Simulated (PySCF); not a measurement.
# C2H9GaO: NMR shifts at several levels of theory

Aim: compute the NMR shifts of C2H9GaO (`C[O+](C)[GaH3-]`) at several levels, and see how far they spread and what each costs.

Computed with PySCF 2.14.0, with density-fitted response routines of our own, on a single molecule in the gas phase. Atoms are numbered from 0 throughout.

1 further run of the same task is left out (for a known fault of the program).

### 1 The starting structure

13 atoms, charge 0, multiplicity 1; geometry from: GFN2-xTB. The atoms were then displaced at random by about 0.01 Å, so the start is not that level's minimum.

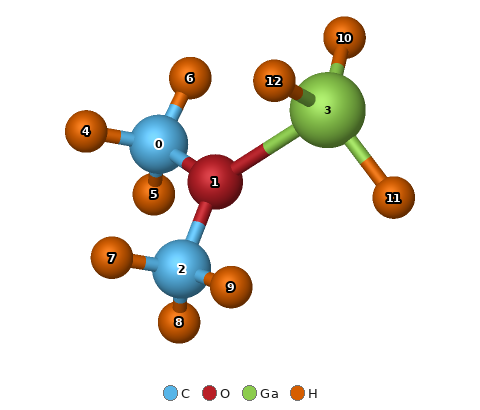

As it starts; carbon blue, oxygen red, gallium green, hydrogen orange, atoms numbered.

### 2 Optimising the geometry at PBE0-D3(BJ)/def2-SVP

The job: settings as JSON, then the geometry in Å.

```
{"job": {"xc": "PBE0", "basis": "def2-SVP", "d3": "d3bj", "grid": 1, "shake": 0.01, "kind": "geom"}, "charge": 0, "multiplicity": 1}
C     -0.299160     1.474220     0.031110
O     -0.115440     0.100570    -0.087980
C     -1.301690    -0.668930     0.087880
Ga     1.760700    -0.883260    -0.156100
H     -0.712040     1.750250     1.006340
H     -1.020940     1.849630    -0.745460
H      0.662480     1.969070    -0.117040
H     -1.695750    -0.488370     1.082960
H     -2.024710    -0.422430    -0.653640
H     -0.982540    -1.714350     0.015640
H      2.566930     0.326200    -0.601430
H      1.345580    -1.968300    -1.187450
H      1.822410    -1.341190     1.314840
```

Started as:

```bash
$ OMP_NUM_THREADS=1 python probes_run.py task.json out
```

One launch serves the whole session: the jobs run in the order shown.

Standard output:

```text
step   0  E = -2080.86976464  max force = 0.033187
step   1  E = -2080.87311181  max force = 0.007164
step   2  E = -2080.87375828  max force = 0.001717
step   3  E = -2080.87380975  max force = 0.000789
step   4  E = -2080.87384550  max force = 0.001116
step   5  E = -2080.87391053  max force = 0.002478
step   6  E = -2080.87400054  max force = 0.002816
step   7  E = -2080.87416880  max force = 0.004782
step   8  E = -2080.87432235  max force = 0.003645
step   9  E = -2080.87442067  max force = 0.001517
step  10  E = -2080.87447740  max force = 0.000937
step  11  E = -2080.87450205  max force = 0.000685
step  12  E = -2080.87451729  max force = 0.000487
step  13  E = -2080.87452579  max force = 0.000357
optimisation converged
```

Run time: 63 s. Hardware: 1 thread of Arm Neoverse V2, shared host; peak memory 0.52 GiB.

The steps of the relaxation:

```
step  energy from step 0 (eV)  largest force component (eV/Å)
   0                   0.0000                          1.7065
   1                  -0.0911                          0.3684
   2                  -0.1087                          0.0883
   3                  -0.1101                          0.0406
   4                  -0.1110                          0.0574
   5                  -0.1128                          0.1274
   6                  -0.1153                          0.1448
   7                  -0.1198                          0.2459
   8                  -0.1240                          0.1874
   9                  -0.1267                          0.0780
  10                  -0.1282                          0.0482
  11                  -0.1289                          0.0352
  12                  -0.1293                          0.0250
  13                  -0.1296                          0.0184
```

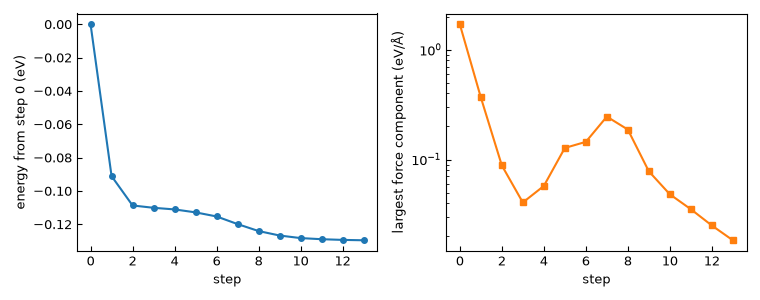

Energy and force, step by step.

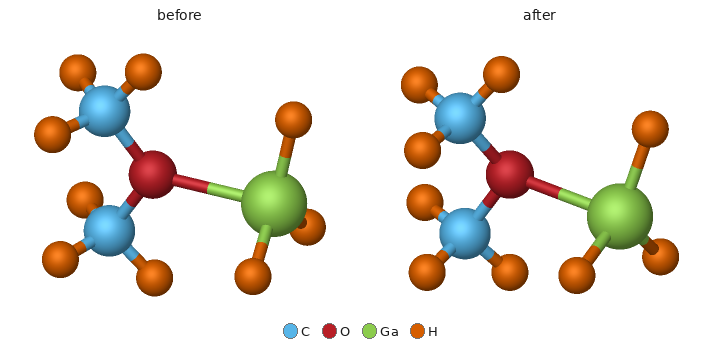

The geometry before (left) and after (right).

Distances of close pairs at the start and the end, largest changes first:

```
   bond  before (Å)  after (Å)  change (Å)
Ga3–H10       1.520      1.579      +0.059
Ga3–H12       1.542      1.584      +0.043
  C2–H8       1.065      1.102      +0.038
Ga3–H11       1.553      1.579      +0.025
  C0–H5       1.125      1.102      -0.022
  C0–O1       1.391      1.412      +0.021
 O1–Ga3       2.120      2.139      +0.019
  C2–H7       1.085      1.104      +0.018
```

The end geometry stands in the next job.

```
                         at the end point                value
  point group (found at 0.08 Å tolerance)                   C1
rotational constants (GHz, main isotopes)  8.413, 2.449, 2.021
                        dipole moment (D)                 4.36
```

### 3 Nuclear shieldings: PBE0/pcSseg-2

The job: settings as JSON, then the geometry in Å.

```
{"job": {"kind": "nmr", "xc": "PBE0", "basis": "pcSseg-2", "pop": false}, "charge": 0, "multiplicity": 1}
C      0.341720     2.213852    -0.482895
O      0.450371     0.847218    -0.822013
C     -0.707013     0.088467    -0.538403
Ga     2.333471    -0.100336    -0.461777
H      0.193825     2.340635     0.603638
H     -0.502838     2.670220    -1.024907
H      1.277465     2.700690    -0.783488
H     -0.926803     0.094440     0.543166
H     -1.568365     0.494782    -1.093142
H     -0.511336    -0.940107    -0.865661
H      3.232222     1.040493    -1.081446
H      2.046087    -1.410827    -1.294240
H      2.208418    -0.177419     1.115842
```

Method: GIAO PBE0/pcSseg-2 NMR shielding, non-relativistic, gas phase.

Standard output:

```text
coarse grid: 45208 points
cycle   1  E = -2081.2459708611  dE = -4.810e-01  |g| = 1.135e+00  |ddm| = 2.194e+00
cycle   2  E = -2081.1536006483  dE =  9.237e-02  |g| = 1.510e+00  |ddm| = 7.141e-01
cycle   3  E = -2081.3278100590  dE = -1.742e-01  |g| = 1.264e-01  |ddm| = 4.587e-01
cycle   4  E = -2081.3294536394  dE = -1.644e-03  |g| = 6.374e-02  |ddm| = 6.886e-02
cycle   5  E = -2081.3300569433  dE = -6.033e-04  |g| = 8.919e-03  |ddm| = 2.707e-02
cycle   6  E = -2081.3300681940  dE = -1.125e-05  |g| = 1.012e-03  |ddm| = 5.237e-03
cycle   7  E = -2081.3300684209  dE = -2.269e-07  |g| = 2.888e-04  |ddm| = 9.985e-04
final grid: 95264 points
cycle   8  E = -2081.3300362712  dE = -8.190e-08  |g| = 3.409e-04  |ddm| = 2.301e-03
cycle   9  E = -2081.3300362565  dE =  1.471e-08  |g| = 4.685e-04  |ddm| = 4.903e-04
cycle  10  E = -2081.3300362975  dE = -4.103e-08  |g| = 6.427e-05  |ddm| = 2.496e-04
cycle  11  E = -2081.3300362982  dE = -6.958e-10  |g| = 1.037e-05  |ddm| = 3.130e-05
converged SCF energy = -2081.3300362982

GIAO shielding tensors (ppm)
atom      isotropic    diamagn.    paramagn.     s11        s22        s33       span
  0 C      119.332     241.850    -122.518     84.740     90.473    182.784     98.044
  1 O      331.896     388.067     -56.171    302.712    336.620    356.357     53.645
  2 C      119.511     244.870    -125.359     85.534     90.226    182.774     97.240
  3 Ga    1426.114    2638.179   -1212.065   1326.366   1397.945   1554.030    227.663
  4 H       28.021      29.784      -1.763     24.570     26.023     33.469      8.899
  5 H       28.152      28.635      -0.483     24.666     25.462     34.327      9.661
  6 H       27.313      28.258      -0.945     22.804     26.218     32.917     10.113
  7 H       28.034      31.797      -3.763     24.604     26.050     33.448      8.844
  8 H       28.153      30.444      -2.290     24.644     25.480     34.336      9.693
  9 H       27.346      30.692      -3.346     22.846     26.207     32.984     10.139
 10 H       26.501      28.942      -2.441     20.022     23.945     35.537     15.515
 11 H       26.488      29.053      -2.565     20.060     23.826     35.578     15.517
 12 H       26.510      29.340      -2.829     20.488     24.093     34.950     14.462
```

Run time: 34 s. Hardware: 1 thread of Arm Neoverse V2, shared host; peak memory 1.2 GiB.

The references, computed at this level on geometries of the same kind, shield at (ppm): 1H TMS 31.25, 13C TMS 184.1, 17O H2O 328.2, 71Ga GaH4- 1718. Their shielding less the atom's gives the shift. The references are single molecules in the gas phase, so shifts against H2O, NH3, PH3, H3PO4 or CFCl3 are not on the usual liquid scales and can be off by tens of ppm. Shifts against hydride references such as AlH4− lie on their own scale. Atoms listed in one row are averaged.

```
                 atoms                              environment  σ (ppm)  δ (ppm)
                C0, C2                methyl carbon bonded to O    119.4     64.7
         H10, H11, H12             hydrogen on a Ga bonded to O    26.50     4.75
H4, H5, H6, H7, H8, H9  hydrogen on a methyl carbon bonded to O    27.84     3.41
                    O1           donor oxygen of a Lewis adduct    331.9     -3.7
                   Ga3                      Ga bonded to O, 3 H     1426      292
```

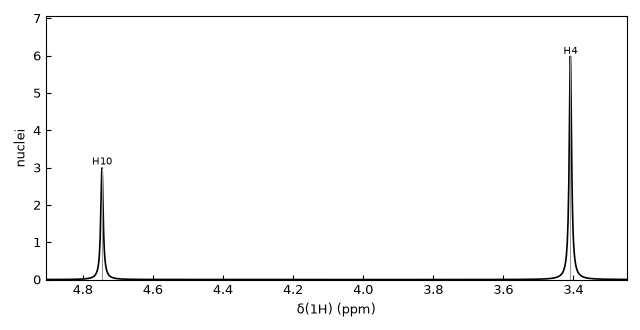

1H lines at the computed shifts, without couplings. Lines are broadened to a width of 0.01 ppm (Lorentzian).

### 4 Shielding tensors: mPW1PW91/pcSseg-2

Settings changed since step 3:

```diff
@@ -1,2 +1,2 @@
-{"job": {"kind": "nmr", "xc": "PBE0", "basis": "pcSseg-2", "pop": false}, "charge": 0, "multiplicity": 1}
+{"job": {"kind": "nmr", "xc": "mPW1PW91", "basis": "pcSseg-2", "pop": false}, "charge": 0, "multiplicity": 1}
 C      0.341720     2.213852    -0.482895
```

Method: GIAO mPW1PW91/pcSseg-2 NMR shielding, non-relativistic, gas phase.

Standard output:

```text
coarse grid: 45208 points
cycle   1  E = -2081.8088470163  dE = -4.799e-01  |g| = 1.124e+00  |ddm| = 2.187e+00
cycle   2  E = -2081.7150929547  dE =  9.375e-02  |g| = 1.500e+00  |ddm| = 7.185e-01
cycle   3  E = -2081.8906423677  dE = -1.755e-01  |g| = 1.273e-01  |ddm| = 4.630e-01
cycle   4  E = -2081.8923573189  dE = -1.715e-03  |g| = 6.435e-02  |ddm| = 6.947e-02
cycle   5  E = -2081.8929623385  dE = -6.050e-04  |g| = 8.976e-03  |ddm| = 2.696e-02
cycle   6  E = -2081.8929735685  dE = -1.123e-05  |g| = 1.033e-03  |ddm| = 5.193e-03
cycle   7  E = -2081.8929738029  dE = -2.344e-07  |g| = 3.059e-04  |ddm| = 1.002e-03
final grid: 95264 points
cycle   8  E = -2081.8929264276  dE = -8.393e-08  |g| = 3.521e-04  |ddm| = 2.517e-03
cycle   9  E = -2081.8929264134  dE =  1.420e-08  |g| = 4.711e-04  |ddm| = 4.998e-04
cycle  10  E = -2081.8929264562  dE = -4.274e-08  |g| = 6.835e-05  |ddm| = 2.555e-04
cycle  11  E = -2081.8929264569  dE = -7.531e-10  |g| = 1.042e-05  |ddm| = 3.141e-05
converged SCF energy = -2081.8929264569

GIAO shielding tensors (ppm)
atom      isotropic    diamagn.    paramagn.     s11        s22        s33       span
  0 C      118.775     242.200    -123.425     84.412     90.060    181.853     97.441
  1 O      331.273     388.070     -56.797    302.175    336.103    355.541     53.367
  2 C      118.953     245.210    -126.257     85.194     89.823    181.842     96.649
  3 Ga    1423.284    2638.695   -1215.411   1325.595   1396.330   1547.926    222.331
  4 H       28.069      29.823      -1.753     24.634     26.061     33.513      8.880
  5 H       28.205      28.656      -0.452     24.733     25.520     34.361      9.627
  6 H       27.373      28.251      -0.878     22.872     26.279     32.968     10.096
  7 H       28.082      31.860      -3.778     24.667     26.087     33.492      8.825
  8 H       28.206      30.482      -2.276     24.712     25.538     34.370      9.658
  9 H       27.406      30.754      -3.348     22.914     26.268     33.035     10.121
 10 H       26.571      29.013      -2.442     20.099     24.001     35.614     15.515
 11 H       26.558      29.149      -2.592     20.136     23.883     35.654     15.518
 12 H       26.579      29.455      -2.876     20.552     24.150     35.036     14.485
```

Run time: 33 s. Hardware: 1 thread of Arm Neoverse V2, shared host; peak memory 1.3 GiB.

This run: δ C0 64.7, O1 -4.2, Ga3 287, H10 4.72, H4 3.40 ppm (means over like atoms).

### 5 Nuclear shieldings: WP04/pcSseg-2

Settings changed since step 4:

```diff
@@ -1,2 +1,2 @@
-{"job": {"kind": "nmr", "xc": "mPW1PW91", "basis": "pcSseg-2", "pop": false}, "charge": 0, "multiplicity": 1}
+{"job": {"kind": "nmr", "xc": "WP04", "basis": "pcSseg-2", "pop": false}, "charge": 0, "multiplicity": 1}
 C      0.341720     2.213852    -0.482895
```

Method: GIAO WP04/pcSseg-2 NMR shielding, non-relativistic, gas phase.

Standard output:

```text
coarse grid: 45208 points
cycle   1  E = -2096.1350999032  dE = -5.153e-01  |g| = 8.232e-01  |ddm| = 2.150e+00
cycle   2  E = -2095.9250567255  dE =  2.100e-01  |g| = 1.309e+00  |ddm| = 1.033e+00
cycle   3  E = -2096.2321719622  dE = -3.071e-01  |g| = 1.822e-01  |ddm| = 7.594e-01
cycle   4  E = -2096.2377616960  dE = -5.590e-03  |g| = 5.736e-02  |ddm| = 9.839e-02
cycle   5  E = -2096.2383997012  dE = -6.380e-04  |g| = 1.772e-02  |ddm| = 3.575e-02
cycle   6  E = -2096.2384354405  dE = -3.574e-05  |g| = 4.922e-03  |ddm| = 6.716e-03
cycle   7  E = -2096.2384382424  dE = -2.802e-06  |g| = 1.506e-03  |ddm| = 2.435e-03
final grid: 95264 points
cycle   8  E = -2096.2383681667  dE =  5.355e-08  |g| = 2.349e-03  |ddm| = 3.705e-03
cycle   9  E = -2096.2383676111  dE =  5.556e-07  |g| = 3.767e-03  |ddm| = 1.751e-03
cycle  10  E = -2096.2383685931  dE = -9.819e-07  |g| = 1.429e-04  |ddm| = 1.010e-03
cycle  11  E = -2096.2383685973  dE = -4.214e-09  |g| = 2.699e-05  |ddm| = 8.588e-05
cycle  12  E = -2096.2383685974  dE = -1.492e-10  |g| = 7.427e-06  |ddm| = 1.522e-05
converged SCF energy = -2096.2383685974

GIAO shielding tensors (ppm)
atom      isotropic    diamagn.    paramagn.     s11        s22        s33       span
  0 C      107.002     241.024    -134.022     74.187     78.215    168.604     94.417
  1 O      309.736     389.241     -79.505    278.287    318.582    332.338     54.051
  2 C      107.143     244.776    -137.633     74.803     78.053    168.572     93.768
  3 Ga    1437.594    2643.648   -1206.054   1372.661   1432.131   1507.990    135.329
  4 H       28.436      30.177      -1.741     25.193     26.429     33.687      8.494
  5 H       28.568      28.871      -0.303     25.308     26.004     34.393      9.086
  6 H       27.814      28.432      -0.617     23.613     26.705     33.125      9.512
  7 H       28.444      32.436      -3.992     25.219     26.448     33.664      8.445
  8 H       28.568      30.870      -2.302     25.290     26.016     34.399      9.109
  9 H       27.846      31.300      -3.454     23.651     26.697     33.191      9.539
 10 H       27.668      29.820      -2.153     21.396     24.972     36.634     15.238
 11 H       27.653      30.068      -2.414     21.426     24.859     36.676     15.250
 12 H       27.670      30.432      -2.762     21.753     25.095     36.161     14.407
```

Run time: 40 s. Hardware: 1 thread of Arm Neoverse V2, shared host; peak memory 1.2 GiB.

This run: δ C0 65.0, O1 4.3, Ga3 229, H10 3.95, H4 3.33 ppm (means over like atoms).

### 6 Shielding tensors: B97-2/pcSseg-2

Settings changed since step 5:

```diff
@@ -1,2 +1,2 @@
-{"job": {"kind": "nmr", "xc": "WP04", "basis": "pcSseg-2", "pop": false}, "charge": 0, "multiplicity": 1}
+{"job": {"kind": "nmr", "xc": "B97-2", "basis": "pcSseg-2", "pop": false}, "charge": 0, "multiplicity": 1}
 C      0.341720     2.213852    -0.482895
```

Method: GIAO B97-2/pcSseg-2 NMR shielding, non-relativistic, gas phase.

Standard output:

```text
coarse grid: 45208 points
cycle   1  E = -2082.1391350813  dE = -5.005e-01  |g| = 9.931e-01  |ddm| = 2.189e+00
cycle   2  E = -2082.0523600687  dE =  8.678e-02  |g| = 1.331e+00  |ddm| = 6.978e-01
cycle   3  E = -2082.2077638869  dE = -1.554e-01  |g| = 1.401e-01  |ddm| = 4.613e-01
cycle   4  E = -2082.2101352285  dE = -2.371e-03  |g| = 6.626e-02  |ddm| = 7.654e-02
cycle   5  E = -2082.2107443548  dE = -6.091e-04  |g| = 9.422e-03  |ddm| = 2.724e-02
cycle   6  E = -2082.2107562587  dE = -1.190e-05  |g| = 1.173e-03  |ddm| = 5.311e-03
cycle   7  E = -2082.2107565428  dE = -2.841e-07  |g| = 4.311e-04  |ddm| = 1.112e-03
final grid: 95264 points
cycle   8  E = -2082.2107161554  dE = -7.608e-08  |g| = 5.682e-04  |ddm| = 2.506e-03
cycle   9  E = -2082.2107161216  dE =  3.385e-08  |g| = 7.414e-04  |ddm| = 7.474e-04
cycle  10  E = -2082.2107162257  dE = -1.041e-07  |g| = 1.035e-04  |ddm| = 3.981e-04
cycle  11  E = -2082.2107162273  dE = -1.613e-09  |g| = 9.783e-06  |ddm| = 4.137e-05
cycle  12  E = -2082.2107162273  dE = -1.728e-11  |g| = 4.726e-06  |ddm| = 9.290e-06
converged SCF energy = -2082.2107162273

GIAO shielding tensors (ppm)
atom      isotropic    diamagn.    paramagn.     s11        s22        s33       span
  0 C      119.257     242.305    -123.048     85.562     90.718    181.493     95.931
  1 O      328.354     388.720     -60.366    299.294    333.230    352.536     53.242
  2 C      119.428     245.395    -125.968     86.306     90.502    181.475     95.169
  3 Ga    1433.246    2639.293   -1206.047   1340.783   1410.060   1548.894    208.111
  4 H       28.133      29.987      -1.855     24.706     26.135     33.557      8.851
  5 H       28.263      28.631      -0.369     24.811     25.594     34.383      9.571
  6 H       27.432      28.185      -0.753     22.972     26.331     32.994     10.022
  7 H       28.145      32.101      -3.957     24.738     26.161     33.535      8.796
  8 H       28.264      30.523      -2.259     24.790     25.611     34.392      9.602
  9 H       27.465      30.897      -3.432     23.014     26.320     33.062     10.048
 10 H       26.703      29.135      -2.432     20.267     24.137     35.704     15.437
 11 H       26.690      29.293      -2.604     20.304     24.020     35.746     15.442
 12 H       26.712      29.627      -2.914     20.716     24.283     35.139     14.423
```

Wall time 41 s (1 thread of Arm Neoverse V2, shared host); peak memory 1.2 GiB.

Key values: δ C0 64.1, O1 -2.1, Ga3 280, H10 4.66, H4 3.41 ppm (means over like atoms).

### 7 Shielding tensors: BHandHLYP/pcSseg-2

Settings changed since step 6:

```diff
@@ -1,2 +1,2 @@
-{"job": {"kind": "nmr", "xc": "B97-2", "basis": "pcSseg-2", "pop": false}, "charge": 0, "multiplicity": 1}
+{"job": {"kind": "nmr", "xc": "BHandHLYP", "basis": "pcSseg-2", "pop": false}, "charge": 0, "multiplicity": 1}
 C      0.341720     2.213852    -0.482895
```

Method: GIAO BHandHLYP/pcSseg-2 NMR shielding, non-relativistic, gas phase.

Standard output:

```text
coarse grid: 45208 points
cycle   1  E = -2081.5825306833  dE = -4.637e-01  |g| = 9.312e-01  |ddm| = 2.162e+00
cycle   2  E = -2081.5687173938  dE =  1.381e-02  |g| = 1.019e+00  |ddm| = 5.302e-01
cycle   3  E = -2081.6467043894  dE = -7.799e-02  |g| = 8.103e-02  |ddm| = 2.866e-01
cycle   4  E = -2081.6473667167  dE = -6.623e-04  |g| = 1.439e-02  |ddm| = 3.707e-02
cycle   5  E = -2081.6474057188  dE = -3.900e-05  |g| = 6.037e-03  |ddm| = 1.014e-02
cycle   6  E = -2081.6474115433  dE = -5.824e-06  |g| = 1.844e-03  |ddm| = 3.699e-03
final grid: 95264 points
cycle   7  E = -2081.6473755974  dE =  1.030e-07  |g| = 2.166e-03  |ddm| = 2.135e-03
cycle   8  E = -2081.6473752592  dE =  3.381e-07  |g| = 2.698e-03  |ddm| = 1.807e-03
cycle   9  E = -2081.6473762686  dE = -1.009e-06  |g| = 8.664e-05  |ddm| = 9.893e-04
cycle  10  E = -2081.6473762700  dE = -1.414e-09  |g| = 1.091e-05  |ddm| = 4.919e-05
cycle  11  E = -2081.6473762701  dE = -3.820e-11  |g| = 5.660e-06  |ddm| = 1.095e-05
converged SCF energy = -2081.6473762701

GIAO shielding tensors (ppm)
atom      isotropic    diamagn.    paramagn.     s11        s22        s33       span
  0 C      121.733     238.482    -116.749     88.748     94.186    182.266     93.518
  1 O      339.697     389.970     -50.273    313.353    344.031    361.706     48.353
  2 C      121.896     242.171    -120.275     89.507     93.935    182.245     92.739
  3 Ga    1489.736    2637.351   -1147.615   1409.626   1474.999   1584.584    174.958
  4 H       28.260      29.653      -1.394     24.844     26.177     33.757      8.913
  5 H       28.366      28.746      -0.380     24.831     25.720     34.546      9.715
  6 H       27.542      28.443      -0.901     22.970     26.510     33.145     10.175
  7 H       28.269      31.614      -3.345     24.875     26.198     33.733      8.859
  8 H       28.367      30.549      -2.182     24.813     25.732     34.555      9.742
  9 H       27.577      30.572      -2.995     23.016     26.503     33.213     10.197
 10 H       26.999      29.134      -2.135     20.580     24.277     36.139     15.559
 11 H       26.986      29.155      -2.169     20.616     24.157     36.184     15.569
 12 H       27.016      29.389      -2.374     21.011     24.417     35.619     14.608
```

Run time: 36 s. Hardware: 1 thread of Arm Neoverse V2, shared host; peak memory 1.3 GiB.

This run: δ C0 62.5, O1 -13.1, Ga3 256, H10 4.45, H4 3.39 ppm (means over like atoms).

(Part 1 of 2 ends here.)
